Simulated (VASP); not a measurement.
# GaN (F-43m): a series in uniaxial stress along [111]

Strain engineering needs slopes: what does uniaxial stress along [111] do to the lattice and the band edges of GaN?

Method: LDA; plane waves and PAW (Ga_d, N); cell typed or built by script, in the first sound run; inputs show where later runs differ, in VASP 6.6.1.

## 1. Starting point

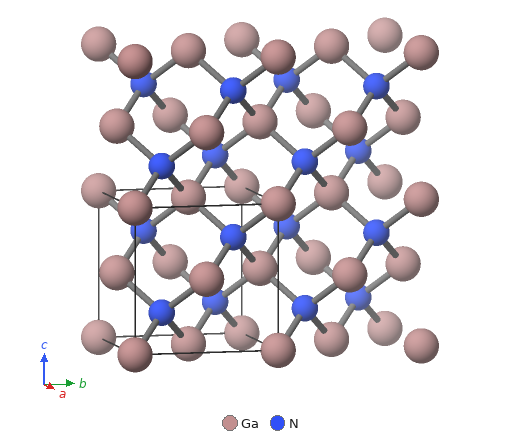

Start, viewed slightly off an axis; gallium pink, nitrogen blue. 1×2×2 cells are drawn. This picture shows the conventional cell, with its axes. Bonds to atoms that aren't drawn are left out. Some periodic images of atoms are drawn too.

As a file:

```cif
data_structure
_symmetry_space_group_name_H-M 'F-43m'
_symmetry_Int_Tables_number 216
_cell_length_a 4.5000
_cell_length_b 4.5000
_cell_length_c 4.5000
_cell_angle_alpha 90.000
_cell_angle_beta 90.000
_cell_angle_gamma 90.000
_cell_volume 91.12
loop_
_atom_site_label
_atom_site_type_symbol
_atom_site_symmetry_multiplicity
_atom_site_Wyckoff_symbol
_atom_site_fract_x
_atom_site_fract_y
_atom_site_fract_z
_atom_site_occupancy
Ga1 Ga 4 a 0.00000 0.00000 0.00000 1
N1 N 4 d 0.25000 0.25000 0.75000 1
```

## 2. Relax the crystal, LDA

The series starts from the cell that this level prefers, so that zero strain is near zero stress.

This step took 2 runs in a row; the last is shown.

Level: LDA; plane waves and PAW (Ga_d, N); cell typed or built by script.

Contents of INCAR:

```
SYSTEM = GaN
PREC = Accurate
ENCUT = 600
EDIFF = 1E-07
NELM = 120
ISMEAR = 0
SIGMA = 0.02
LREAL = .FALSE.
ALGO = Normal
GGA = CA
NBANDS = 15
LASPH = .TRUE.
LORBIT = 11
LWAVE = .FALSE.
LCHARG = .FALSE.
KPAR = 16
IBRION = 2
NSW = 40
ISIF = 3
EDIFFG = -0.005
POTIM = 0.4
```

Contents of POSCAR:

```
GaN
1.0
    0.0000000000      2.2313343091      2.2313343091
    2.2313343091      0.0000000000      2.2313343091
    2.2313343091      2.2313343091      0.0000000000
Ga N
1 1
Direct
    0.0000000000      0.0000000000      0.0000000000
    0.2500000000      0.2500000000      0.2500000000
```

Contents of KPOINTS:

```
Automatic mesh
0
Gamma
11 11 11
0 0 0
```

PAW data sets: Ga_d and N (LDA family, release 64).

Launch:

```sh
$ mpirun -np 16 vasp_std
```

Output:

```text
[banner, memory and clock lines left out]
running   16 mpi-ranks, on    1 nodes
[...]
|                                                                             |
|           W    W    AA    RRRRR   N    N  II  N    N   GGGG   !!!           |
|           W    W   A  A   R    R  NN   N  II  NN   N  G    G  !!!           |
|           W    W  A    A  R    R  N N  N  II  N N  N  G       !!!           |
|           W WW W  AAAAAA  RRRRR   N  N N  II  N  N N  G  GGG   !            |
|           WW  WW  A    A  R   R   N   NN  II  N   NN  G    G                |
|           W    W  A    A  R    R  N    N  II  N    N   GGGG   !!!           |
|                                                                             |
|     For optimal performance we recommend to set                             |
|       NCORE = 2 up to number-of-cores-per-socket                            |
|     NCORE specifies how many cores store one orbital (NPAR=cpu/NCORE).      |
|     This setting can greatly improve the performance of VASP for DFT.       |
[...]
|     Unfortunately you need to use the default for GW and RPA                |
|     calculations (for HF NCORE is supported but not extensively tested      |
|     yet).                                                                   |
|                                                                             |

 LDA part: xc-table for (Slater(with rela. corr.)+CA(PZ))
 , standard interpolation
 POSCAR, INCAR and KPOINTS ok, starting setup
[...]
entering main loop
       N       E                     dE             d eps       ncg     rms          rms(c)
DAV:   1     0.857532580153E+02    0.85753E+02   -0.10353E+04  1880   0.234E+03
DAV:   2    -0.962955588987E+01   -0.95383E+02   -0.88750E+02  1925   0.361E+02
DAV:   3    -0.159400123772E+02   -0.63105E+01   -0.62836E+01  1827   0.774E+01
DAV:   4    -0.160128846994E+02   -0.72872E-01   -0.72858E-01  2165   0.873E+00
[...]
DAV:  11    -0.139446167820E+02    0.68215E-04   -0.22576E-04  2527   0.281E-01    0.128E-02
DAV:  12    -0.139446187308E+02   -0.19488E-05   -0.17683E-05  1939   0.487E-02    0.284E-03
DAV:  13    -0.139446186893E+02    0.41553E-07   -0.66328E-07  2552   0.156E-02
   1 F= -.13944619E+02 E0= -.13944619E+02  d E =-.139446E+02
[...]
reached required accuracy - stopping structural energy minimisation
```

The job ended after 2.8 s (16 MPI ranks of Intel Xeon 6975P-C (Granite Rapids), shared host; peak memory 2.5 GiB).

The logs omit lines about the potential files and the build; timing stands in the text.

From OUTCAR (step 2):

```text
  Total        0.0013546      0.0013546      0.0013546      0.0000000      0.0000000     -0.0000000
  in kB        0.0976818      0.0976818      0.0976818      0.0000000      0.0000000     -0.0000000
  external PRESSURE =       0.0976818 kB  Pullay stress =       0.0000000 kB

 POSITION                                       TOTAL-FORCE (eV/Angst)
 -----------------------------------------------------------------------------------
      0.00000      0.00000      0.00000        -0.000000     -0.000000     -0.000000
      1.11567      1.11567      1.11567         0.000000      0.000000      0.000000
 -----------------------------------------------------------------------------------
    total drift:                               -0.000000     -0.000000      0.000000

  FREE ENERGIE OF THE ION-ELECTRON SYSTEM (eV)
  ---------------------------------------------------
  free  energy   TOTEN  =       -13.9446186893 eV

  energy  without entropy=      -13.9446186893  energy(sigma->0) =      -13.94461869

 reached required accuracy - stopping structural energy minimisation

[... 3 further parts left out ...]
[key lines of the parts left out:]
E-fermi :   5.4486
```

Read from the output:

* energy(sigma→0) of the program: -13.9446 eV
* stress, compression positive: 0.01 along [111], 0.01 across it (mean), GPa
* volume: 22.219 Å³
* ionic steps: 1

## 3. Strain across the axis, LDA

One member in full: the axis is strained by 1 %, and the two directions across it are strained alike until their mean stress is under 0.012 GPa or five steps are spent.

Level: LDA; plane waves and PAW (Ga_d, N); cell typed or built by script.

Edit INCAR of step 2 so:

```diff
@@ -15,7 +15,7 @@
 LCHARG = .FALSE.
-KPAR = 16
-IBRION = 2
-NSW = 40
-ISIF = 3
-EDIFFG = -0.005
-POTIM = 0.4
+KPAR = 4
+IBRION = 1
+NSW = 25
+ISIF = 2
+EDIFFG = -0.004
+POTIM = 0.3
```

Contents of POSCAR:

```
GaN
1.0
    0.0175531630      2.2448710710      2.2448710710
    2.2448710710      0.0175531630      2.2448710710
    2.2448710710      2.2448710710      0.0175531630
Ga N
1 1
Direct
    0.0000000000      0.0000000000      0.0000000000
    0.2500000000      0.2500000000      0.2500000000
```

KPOINTS is that of step 2.

Launch:

```sh
$ mpirun -np 4 vasp_std
```

Output:

```text
[banner, memory and clock lines left out]
running    4 mpi-ranks, on    1 nodes
[...]
LDA part: xc-table for (Slater(with rela. corr.)+CA(PZ))
 , standard interpolation
 POSCAR, INCAR and KPOINTS ok, starting setup
[...]
entering main loop
       N       E                     dE             d eps       ncg     rms          rms(c)
DAV:   1     0.873477676159E+02    0.87348E+02   -0.10370E+04  4898   0.233E+03
DAV:   2    -0.961100827649E+01   -0.96959E+02   -0.89803E+02  4926   0.360E+02
DAV:   3    -0.159259403407E+02   -0.63149E+01   -0.62841E+01  4940   0.771E+01
DAV:   4    -0.159978675214E+02   -0.71927E-01   -0.71913E-01  5406   0.868E+00
[...]
DAV:  11    -0.139416297937E+02    0.74087E-04   -0.24038E-04  6710   0.293E-01    0.147E-02
DAV:  12    -0.139416317923E+02   -0.19986E-05   -0.18449E-05  4954   0.489E-02    0.432E-03
DAV:  13    -0.139416317415E+02    0.50742E-07   -0.69583E-07  6913   0.153E-02
   1 F= -.13941632E+02 E0= -.13941632E+02  d E =-.139416E+02
 BRION: g(F)=  0.738E-03 g(S)=  0.000E+00
[...]
DAV:   1    -0.139420115543E+02   -0.37976E-03   -0.82415E-02  4436   0.233E+00    0.279E-02
DAV:   2    -0.139421143344E+02   -0.10278E-03   -0.12123E-03  5157   0.376E-01    0.134E-02
DAV:   3    -0.139421089298E+02    0.54046E-05   -0.24330E-05  6193   0.664E-02    0.421E-03
DAV:   4    -0.139421087148E+02    0.21505E-06   -0.23011E-06  5253   0.202E-02    0.196E-03
DAV:   5    -0.139421086940E+02    0.20746E-07   -0.16605E-07  4531   0.478E-03
   2 F= -.13942109E+02 E0= -.13942109E+02  d E =-.476953E-03
 BRION: g(F)=  0.614E-04 g(S)=  0.000E+00 retain N=  1 mean eig= 1.41
 eig:   1.405
[...]
N       E                     dE             d eps       ncg     rms          rms(c)
DAV:   1    -0.139421349017E+02   -0.26187E-04   -0.13546E-02  4429   0.946E-01    0.113E-02
DAV:   2    -0.139421518731E+02   -0.16971E-04   -0.19963E-04  5073   0.153E-01    0.543E-03
DAV:   3    -0.139421509724E+02    0.90070E-06   -0.39139E-06  6194   0.268E-02    0.169E-03
DAV:   4    -0.139421509399E+02    0.32427E-07   -0.37500E-07  5164   0.808E-03
   3 F= -.13942151E+02 E0= -.13942151E+02  d E =-.422459E-04
 BRION: g(F)=  0.528E-07 g(S)=  0.000E+00 retain N=  1 mean eig= 1.37
 eig:   1.365
 reached required accuracy - stopping structural energy minimisation
```

It took 19 s on 4 MPI ranks; peak memory 0.71 GiB; 53 s of CPU time.

Parts of OUTCAR (step 3):

```text
  Total       -0.1753621     -0.1753621     -0.1753621     -0.1757249     -0.1757249     -0.1757249
  in kB      -12.5650987    -12.5650987    -12.5650987    -12.5910937    -12.5910937    -12.5910937
  external PRESSURE =     -12.5650987 kB  Pullay stress =       0.0000000 kB

 POSITION                                       TOTAL-FORCE (eV/Angst)
 -----------------------------------------------------------------------------------
      0.00265      0.00265      0.00265        -0.000552     -0.000552     -0.000552
      1.12417      1.12417      1.12417         0.000552      0.000552      0.000552
 -----------------------------------------------------------------------------------
    total drift:                                0.000256      0.000256      0.000256

  FREE ENERGIE OF THE ION-ELECTRON SYSTEM (eV)
  ---------------------------------------------------
  free  energy   TOTEN  =       -13.9421509399 eV

  energy  without entropy=      -13.9421509399  energy(sigma->0) =      -13.94215094

[... 1 part as in an earlier step ...]

[... 3 further parts left out ...]
[key lines of the parts left out:]
E-fermi :   5.4841
```

This run gave:

| Item | Value |
| --- | --- |
| energy(sigma→0) of the program | -13.9422 eV |
| stress, compression positive | -3.77 along [111], 0.00 across it (mean), GPa |
| ionic steps | 3 |

## 4. Band edges, HSE06

Short lines in KPOINTS_OPT sample the zone centre along and across the axis, for masses, and the other valleys.

Level: HSE06; plane waves and PAW (Ga_d, N); cell typed or built by script.

Contents of INCAR:

```
SYSTEM = GaN
PREC = Accurate
ENCUT = 600
EDIFF = 1E-06
NELM = 100
ISMEAR = 0
SIGMA = 0.02
LREAL = .FALSE.
ALGO = Normal
LHFCALC = .TRUE.
AEXX = 0.25
GGA = PE
HFSCREEN = 0.2
LASPH = .TRUE.
NBANDS = 14
PRECFOCK = Fast
LWAVE = .FALSE.
LCHARG = .FALSE.
KPAR = 4
```

Contents of POSCAR:

```
GaN
1.0
    0.0175531630      2.2448710710      2.2448710710
    2.2448710710      0.0175531630      2.2448710710
    2.2448710710      2.2448710710      0.0175531630
Ga N
1 1
Direct
    0.0005883088      0.0005883088      0.0005883088
    0.2494116912      0.2494116912      0.2494116912
```

Contents of KPOINTS:

```
Automatic mesh
0
Gamma
6 6 6
0 0 0
```

Contents of KPOINTS_OPT:

```
Line mode
6
Line-mode
Reciprocal
  0.00000000   0.00000000   0.00000000
  0.02070835   0.02070835   0.02070835

  0.00000000   0.00000000   0.00000000
 -0.01253307   0.01253307  -0.00000000

  0.31000000   0.31000000   0.00000000
  0.50000000   0.50000000   0.00000000

  0.00000000   0.31000000   0.31000000
  0.00000000   0.50000000   0.50000000

  0.45000000   0.45000000   0.45000000
  0.50000000   0.50000000   0.50000000

  0.45000000   0.00000000   0.00000000
  0.50000000   0.00000000   0.00000000

  0.42500000   0.42500000   0.00000000
  0.42513968   0.44286412   0.01786412

  0.50000000   0.50000000   0.50000000
  0.48746693   0.51253307   0.50000000
```

Launch:

```sh
$ mpirun -np 4 vasp_std
```

Output:

```text
[banner, memory and clock lines left out]
running    4 mpi-ranks, on    1 nodes
[...]
|                                                                             |
|               ----> ADVICE to this user running VASP <----                  |
|                                                                             |
|     You enforced a specific xc type in the INCAR file but a different       |
|     [... a line on the potential file left out ...]
|     I HOPE YOU KNOW WHAT YOU ARE DOING!                                     |
|                                                                             |

 LDA part: xc-table for (Slater+PW92), standard interpolation
 found WAVECAR, reading the header
 POSCAR, INCAR and KPOINTS ok, starting setup
[...]
reading WAVECAR
 the WAVECAR file was read successfully
 initial charge from wavefunction
 entering main loop
       N       E                     dE             d eps       ncg     rms          rms(c)
DAV:   1    -0.147882868390E+02   -0.14788E+02   -0.11029E+00  1236   0.315E+01    0.905E-01
DAV:   2    -0.147720506756E+02    0.16236E-01   -0.80606E-02  1250   0.681E+00    0.570E-01
DAV:   3    -0.147658340356E+02    0.62166E-02   -0.14354E-02  1154   0.273E+00    0.320E-01
DAV:   4    -0.147654255497E+02    0.40849E-03   -0.22103E-03  1352   0.926E-01    0.176E-01
[...]
DAV:   8    -0.147651255371E+02    0.81569E-05   -0.26158E-06   974   0.283E-02    0.154E-02
DAV:   9    -0.147651229299E+02    0.26072E-05   -0.88843E-07   592   0.144E-02    0.913E-03
DAV:  10    -0.147651220657E+02    0.86415E-06   -0.68074E-07   538   0.935E-03
   1 F= -.14765122E+02 E0= -.14765122E+02  d E =-.770732E-11
 Start KPOINTS_OPT (optional k-point list driver)
k-point batch [1-32\48]
       N       E                     dE             ncg
DAV:   1     0.339347916986E+03   -0.14886E+05      976
DAV:   2    -0.335344520938E+04   -0.36928E+04     1052
DAV:   3    -0.364772789214E+04   -0.29428E+03      968
DAV:   4    -0.365399696195E+04   -0.62691E+01     1106
DAV:   5    -0.365405902819E+04   -0.62066E-01     1114
DAV:   6    -0.365406013004E+04   -0.11018E-02     1264
DAV:   7    -0.365406015576E+04   -0.25721E-04      966
DAV:   8    -0.365406015679E+04   -0.10342E-05      864
DAV:   9    -0.365406015691E+04   -0.11716E-06      628
k-point batch [33-48\48]
       N       E                     dE             ncg
DAV:   1     0.124368808496E+05   -0.13234E+05      504
DAV:   2     0.106463708353E+05   -0.17905E+04      550
DAV:   3     0.105220678387E+05   -0.12430E+03      490
DAV:   4     0.105198089817E+05   -0.22589E+01      520
DAV:   5     0.105197825141E+05   -0.26468E-01      526
DAV:   6     0.105197818638E+05   -0.65032E-03      598
DAV:   7     0.105197818515E+05   -0.12258E-04      476
DAV:   8     0.105197818512E+05   -0.35068E-06      326
```

Run time: 5.7 min. Hardware: 4 MPI ranks; peak memory 1.2 GiB.

Parts of OUTCAR (step 4):

```text
  LATTYP: Found a trigonal (rhomboedric) cell.
 ALAT       =     3.1747756400
 COS(alpha) =     0.5078037063

 Subroutine GETGRP returns: Found  6 space group operations
 (whereof  6 operations were pure point group operations)

The static configuration has the point symmetry C_3v.

 Found     32 irreducible k-points:

   k-points           NKPTS =     32   k-points in BZ     NKDIM =    216   number of bands    NBANDS=     14

   dimension x,y,z NGX =    28 NGY =   28 NGZ =   28
   dimension x,y,z NGXF=    56 NGYF=   56 NGZF=   56

   ENCUT  =  600.0 eV  44.10 Ry    6.64 a.u.   6.34  6.34  6.34*2*pi/ulx,y,z

   NELECT =      18.0000    total number of electrons

  exchange ACFDT corr.  =         0.00000000  see jH, gK, PRB 81, 115126

 E-fermi :   4.8916

 k-point     1 :       0.0000    0.0000    0.0000
  band No.  band energies     occupation
    ...
      5     -10.5665      2.00000
      6     -10.5665      2.00000
      7       4.7330      2.00000
      8       4.8106      2.00000
      9       4.8106      2.00000
     10       7.9534      0.00000
     11      16.6913      0.00000
     12      16.9731      0.00000
     13      16.9731      0.00000
     14      24.4909      0.00000

 k-point     2 :       0.1667   -0.0000   -0.0000
  band No.  band energies     occupation
    ...
      5     -10.5688      2.00000
      6     -10.5682      2.00000
      7       2.4040      2.00000
      8       4.4410      2.00000
      9       4.5068      2.00000
     10       9.5922      0.00000
     11      15.8669      0.00000
     12      17.1548      0.00000
     13      17.3473      0.00000
     14      23.2999      0.00000

 POSITION                                       TOTAL-FORCE (eV/Angst)
 -----------------------------------------------------------------------------------
      0.00265      0.00265      0.00265        -0.000054     -0.000054     -0.000054
      1.12417      1.12417      1.12417         0.000054      0.000054      0.000054
 -----------------------------------------------------------------------------------
    total drift:                               -0.000027     -0.000025     -0.000029

  FREE ENERGIE OF THE ION-ELECTRON SYSTEM (eV)
  ---------------------------------------------------
  free  energy   TOTEN  =       -14.7651220657 eV

  energy  without entropy=      -14.7651220657  energy(sigma->0) =      -14.76512207

[... 1 part as in an earlier step ...]

[... 7 further parts left out ...]
```

Numbers from this step:

| Item | Value |
| --- | --- |
| energy(sigma→0) of the program | -14.7651 eV |

## 5. All members

Hybrid runs start from orbitals of a short LDA run, not shown.

Runs beyond LDA use the data sets made with LDA; this shifts their levels slightly, and their total energies have another zero.

The other members went through these steps as far as the tables show, with the same cutoff and, step by step, the same mesh; 37 runs are not shown. The session took 3.7 core hours (wall time by ranks) on a shared machine.

```csv
strain along the axis (%),strain across the axis (%),"stress along the axis, tension positive (GPa)",energy above the unstrained row (meV/atom),"gap on the mesh, LDA (eV)"
-2.000,0.393,-7.661,5.498,1.895
-1.500,0.291,-5.743,3.114,1.909
-1.000,0.192,-3.844,1.419,1.922
-0.500,0.095,-1.922,0.380,1.932
0,0.000,-0.010,0.000,1.940
0.500,-0.090,1.895,0.291,1.905
1.000,-0.180,3.775,1.234,1.868
1.500,-0.263,5.645,2.810,1.828
2.000,-0.349,7.506,5.035,1.787
```

Slopes at zero strain, from cubics through all rows: strain ratio -0.185, stress over strain 381 GPa.

Band edges at HSE06, counted from the valence-band top at Γ, with one row partly withheld:

```csv
strain along the axis (%),gap (eV),conduction band at Γ (eV),Δ or X valley along z (eV),Δ or X valley along x (eV),L valley along [111] (eV),L valley along [-111] (eV),second valence level below the top (eV),third valence level below the top (eV)
-2.000,3.192,3.192,4.379,4.379,6.077,6.393,0.157,0.157
-1.500,3.202,3.202,4.411,4.411,6.141,6.378,0.117,0.117
-1.000,3.211,3.211,4.440,4.440,?,6.362,0.078,0.078
-0.500,3.217,3.217,4.467,4.467,6.266,6.345,0.039,0.039
0,3.221,3.221,4.492,4.492,6.327,6.327,0.000,0.000
0.500,3.183,3.183,4.475,4.475,6.348,6.270,0.000,0.039
1.000,3.143,3.143,4.457,4.457,6.368,6.212,0.000,0.078
1.500,3.100,3.100,4.437,4.437,6.387,6.152,0.000,0.116
2.000,3.055,3.055,4.416,4.416,6.405,6.093,0.000,0.153
```

Conduction masses, in electron masses:

```csv
strain along the axis (%),"conduction mass at Γ, along the axis","conduction mass at Γ, across it"
-2.000,0.220,0.200
-1.500,0.214,0.201
-1.000,0.210,0.201
-0.500,0.207,0.201
0,0.202,0.202
0.500,0.197,0.202
1.000,0.193,0.202
1.500,0.188,0.202
2.000,0.184,0.203
```

## 6. Working out the slope

The quantity to fit is the splitting of the L valleys ([111] less [-111]) at HSE06: -0.316, -0.237, -0.079, 0.000, 0.078, 0.157, 0.235, 0.312 eV in the rows shown.

A least-squares parabola through the 8 rows shown, with d the strain along the axis less the strain across it, in %: E = 1.88e-4 d² + 0.1325 d + 1.03e-4 (eV), r.m.s. residual 1.6e-4 eV.

For the withheld row, d = -1.192, the fit gives -0.1575 eV.

## 7. Checking the prediction

The calculation gives -0.1575 eV, so the prediction is right to the last digit shown.

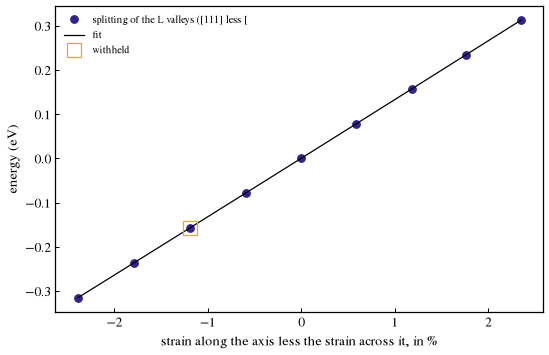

The rows, the fit and the withheld row.

The splitting is Ξu times 8/9 of d, with d as a fraction, so the linear term gives Ξu = 14.9 eV.

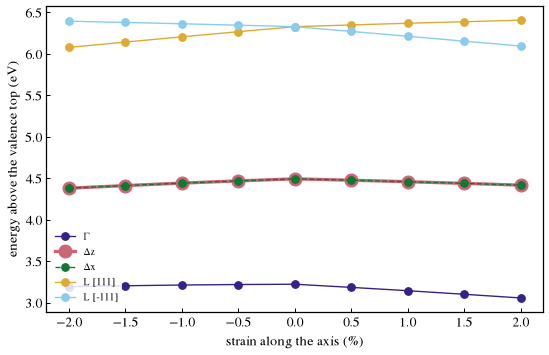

Conduction valleys at HSE06.

## 8. Outcome

| Property | Result |
| --- | --- |
| Poisson ratio | 0.185 |
| Young's modulus along the axis | 381 GPa |
| gap of the unstrained cell, HSE06 | 3.22 eV |
| shear deformation potential Ξu of the L valleys | 14.9 eV |
| error of the predicted row | 0.0 meV |

As a check, the curvature of the energy gives 380 GPa for the same modulus (energy per volume = E/2 × strain²), 0 % from the slope of the stress. The energy also has a linear term worth 0.12 GPa that the stress column lacks, a mark of the finite basis. At HSE06 the lowest conduction valley is Γ throughout, and the gap runs between 3.06 and 3.22 eV. Hole masses are left out throughout, since the top bands are degenerate or cross in many series; of conduction masses, those of the Γ, L and (for Si and Ge under (001) strain) Δ valleys are kept where they change by under an eighth between rows. HSE06 ran on a coarser mesh than the semilocal levels. Spin-orbit coupling is left out at HSE06, so the valence splittings there lack it. Δ or X levels are the lowest on their line, refined by a parabola unless they lie at X; the gap is read from all points sampled and can differ from the lowest valley by some meV, or by tens of meV where strain moves the valence top off Γ. Temperature, zero-point motion and excitons are left out.

[Lines on the potential files, build, host, timing and source positions are cut from VASP's logs without a mark.]

[Logs are printed without paths, hosts, clocks, repeated set-up lines and the standing remarks that a program may print on its own settings, such as how far it seeks lower states.]

[Hosts, paths, dates, database ids (printed as entryN), source tags and the programs' standing remarks are cut or masked in the printed files.]

[In band tables of VASP the shares of atoms and orbitals are scaled to a sum of 1 inside the atoms' spheres.]
